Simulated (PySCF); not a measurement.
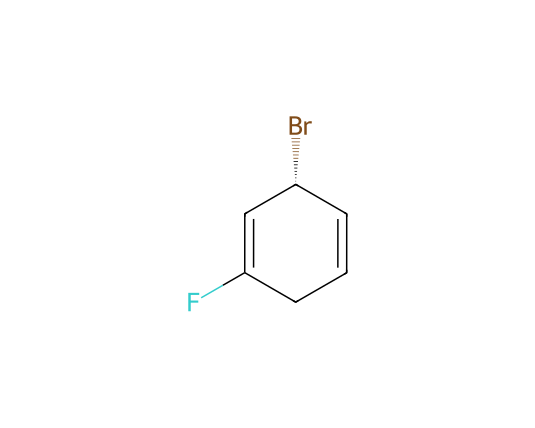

(Drawn from a calculation with PySCF.)

Write the SMILES.

Answer. FC1=C[C@H](Br)C=CC1

Give the formula, hydrogens included.

Answer. C6H6BrF.

An optimisation with GFN2-xTB gave a structure of which point group?

Answer. C1.

The TDDFT wB97X-D/def2-SVPD run behind this (14 atoms in its input) took 66 s of wall time on one thread (processor not recorded).
